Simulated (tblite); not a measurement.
# C2Cl4 (tetrachloroethylene) at GFN2-xTB

Aim: the electronic atomisation energy of C2Cl4 (tetrachloroethylene) at GFN2-xTB, from 3 runs. 

The results are computed with tblite 0.8.0.

10 further runs of the same task are left out: 10 set aside as unsound or not needed.

### 1 Starting point

C2Cl4: 6 atoms, total charge 0, spin state singlet. As SMILES, `ClC(Cl)=C(Cl)Cl`. Geometry: relaxed at PBE0-D4/def2-TZVP.

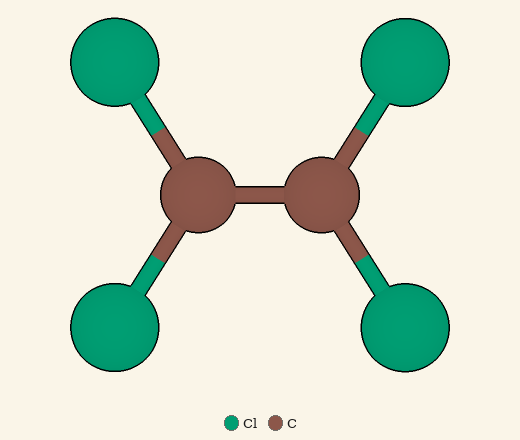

The structure, seen from a chosen angle (chlorine teal, carbon brown).

### 2 Energy and gradient at GFN2-xTB

The input, start.xyz:

```xyz
6
start geometry
Cl    -0.708730    -2.015220     0.027250
C     -0.587310    -0.316610     0.054960
Cl    -2.058230     0.523580     0.231720
C      0.587310     0.316610    -0.054970
Cl     2.058230    -0.523580    -0.231720
Cl     0.708730     2.015210    -0.027250
```

The input, xtb_job.py:

```python
import json
import numpy as np
from tblite.interface import Calculator
from tblite.interface import symbols_to_numbers

symbols = list(map(str, np.loadtxt("start.xyz", skiprows=2, usecols=0, dtype=str, ndmin=1)))
numbers = np.array(symbols_to_numbers(symbols))
positions = np.loadtxt("start.xyz", skiprows=2, usecols=(1, 2, 3), ndmin=2) / 0.5291772

calc = Calculator("GFN2-xTB", numbers, positions, charge=0, uhf=0)
calc.set("accuracy", 0.1)
calc.add("spin-polarization", 1.0)
res = calc.singlepoint()

print(f"Energy: {res.get('energy') * 627.5095:.8f} kcal/mol")
eps = np.atleast_2d(res.get("orbital-energies")) * 27.211386
occ = np.atleast_2d(res.get("orbital-occupations"))
filled = occ.sum(axis=0) if eps.shape[0] == 1 else occ[0]
homo = np.nonzero(filled > 0.5)[0].max()
print(f"HOMO {eps[0, homo]:.4f} eV")
if homo + 1 < eps.shape[1]:
    print(f"LUMO {eps[0, homo + 1]:.4f} eV, gap {eps[0, homo + 1] - eps[0, homo]:.4f} eV")
mu = res.get("dipole") * 2.541746
print(f"dipole: {np.linalg.norm(mu):.4f} D, components " + " ".join(f"{c:.4f}" for c in mu))
q = res.get("charges")
g = res.get("gradient")
print("atom     charge      dE/dx        dE/dy        dE/dz   (Eh/bohr)")
for i, s in enumerate(symbols):
    print(f"{s:<2}{i + 1:<3} {q[i]:9.4f} {g[i, 0]:12.7f} {g[i, 1]:12.7f} {g[i, 2]:12.7f}")
print(f"gradient norm {np.linalg.norm(g):.6f} Eh/bohr")
out = {k: np.asarray(res.get(k)).tolist() for k in ("energy", "gradient", "charges", "dipole", "orbital-energies", "orbital-occupations")}
out.update(symbols=symbols, positions=(positions * 0.529177210903).tolist())
json.dump(out, open("results.json", "w"))
```

Command:

```bash
$ python xtb_job.py
```

The log of the run:

```text
------------------------------------------------------------
  cycle        total energy    energy error   density error
------------------------------------------------------------
      1     -22.37388386154  -2.2448257E+01   1.3516269E-01
      2     -22.44374744462  -6.9863583E-02   8.5320279E-02
      3     -22.45274122163  -8.9937770E-03   4.5141044E-02
      4     -22.45391291074  -1.1716891E-03   3.2901357E-03
      5     -22.45398403489  -7.1124145E-05   1.7233196E-03
      6     -22.45399005202  -6.0171256E-06   3.3252408E-04
      7     -22.45399013233  -8.0318664E-08   8.2524545E-05
      8     -22.45399016300  -3.0662587E-08   1.0967199E-05
      9     -22.45399016292   7.2724049E-11   8.6910165E-06
     10     -22.45399016331  -3.8551207E-10   2.2089481E-06
     11     -22.45399016332  -1.1031176E-11   6.1492523E-07
------------------------------------------------------------

 total:                                   0.009 sec
Energy: -14090.09214039 kcal/mol
HOMO -11.3090 eV
LUMO -7.6023 eV, gap 3.7068 eV
dipole: 0.0000 D, components -0.0000 -0.0000 -0.0000
atom     charge      dE/dx        dE/dy        dE/dz   (Eh/bohr)
Cl1     -0.0654   -0.0005146    0.0046561    0.0001665
C 2      0.1308   -0.0023080   -0.0012420    0.0002153
Cl3     -0.0654    0.0035632   -0.0030141   -0.0004514
C 4      0.1308    0.0023090    0.0012453   -0.0002159
Cl5     -0.0654   -0.0035640    0.0030148    0.0004517
Cl6     -0.0654    0.0005143   -0.0046602   -0.0001663
gradient norm 0.010090 Eh/bohr
```

Run time: 0.16 s. Hardware: 1 thread of Arm Neoverse V1, shared host.

### 3 The C atom: a single-point energy at GFN2-xTB

The input, run.py:

```python
# GFN2-xTB single point with ASE
import json
import numpy as np
from ase import Atoms
from tblite.ase import TBLite
from ase.units import kcal, mol as mol_
from ase.units import Debye

system = Atoms(
    symbols=["C"],
    positions=[
        [0.000000, 0.000000, 0.000000],
    ],
)
start = system.get_positions()

system.calc = TBLite(
    method="GFN2-xTB",
    charge=0,
    multiplicity=3,
    accuracy=0.1,
    spin_polarization=1.0,
    verbosity=0,
)
print(f"Energy: {system.get_potential_energy() / (kcal / mol_):.6f} kcal/mol")
print(f"Dipole: {np.linalg.norm(system.get_dipole_moment()) / Debye:.4f} D")
for a, q in zip(system, system.get_charges()):
    print(f"{a.symbol}{a.index + 1} {q:+.4f}")
json.dump(dict(energy=system.get_potential_energy(), forces=system.get_forces().tolist(), dipole=system.get_dipole_moment().tolist(), charges=system.get_charges().tolist(),
               symbols=system.get_chemical_symbols(), start=start.tolist(), final=system.positions.tolist()), open("results.json", "w"))
```

Run the same way, it converges to -1.83865 Eh (log not shown).

### 4 The Cl atom: the energy at GFN2-xTB

The input, molecule.xyz:

```xyz
1

Cl     0.000000     0.000000     0.000000
```

The input, script.py:

```python
import json
import numpy as np
from ase.io import read
from tblite.ase import TBLite
from ase.units import kcal, mol as mol_
from ase.units import Debye

mol = read("molecule.xyz")
start = mol.get_positions()

mol.calc = TBLite(
    method="GFN2-xTB",
    multiplicity=2,
    accuracy=0.1,
    spin_polarization=1.0,
    verbosity=0,
)
print(f"Energy: {mol.get_potential_energy() / (kcal / mol_):.6f} kcal/mol")
print(f"Dipole: {np.linalg.norm(mol.get_dipole_moment()) / Debye:.4f} D")
print("Charges:", np.round(mol.get_charges(), 4))
json.dump(dict(energy=mol.get_potential_energy(), forces=mol.get_forces().tolist(), dipole=mol.get_dipole_moment().tolist(), charges=mol.get_charges().tolist(),
               symbols=mol.get_chemical_symbols(), start=start.tolist(), final=mol.positions.tolist()), open("results.json", "w"))
```

Command:

```bash
$ python script.py
```

The log of the run:

```text
Energy: -2817.862753 kcal/mol
Dipole: 0.0000 D
Charges: [-0.]
```

It took 0.64 s on 1 thread of Arm Neoverse V1, shared host; peak memory 0.089 GiB.

### 5 What came out

Level: GFN2-xTB.

| quantity | value |
| --- | --- |
| molecule: total energy | -22.45399 Eh |
| molecule: dipole moment | 0.00 D |
| molecule: HOMO energy | -11.31 eV |
| molecule: LUMO energy | -7.60 eV |
| molecule: HOMO–LUMO gap | 3.71 eV |
| molecule: largest force on an atom | 0.241 eV/Å |
| C atom: total energy | -1.83865 Eh |
| C atom: dipole moment | 0.00 D |
| C atom: largest force on an atom | 0.000 eV/Å |
| Cl atom: total energy | -4.49055 Eh |
| Cl atom: dipole moment | 0.00 D |
| Cl atom: largest force on an atom | 0.000 eV/Å |
| electronic atomisation energy | 22.164 eV |

**Reading.** Taking the molecule apart into free atoms costs 22.16 eV (511 kcal/mol), before zero-point energy and without spin-orbit coupling. Tight-binding and semi-empirical models aren't fitted to free atoms, so this value can be far from the true one. Mulliken charges (molecule) run from -0.07 on Cl1 to +0.13 on C4.
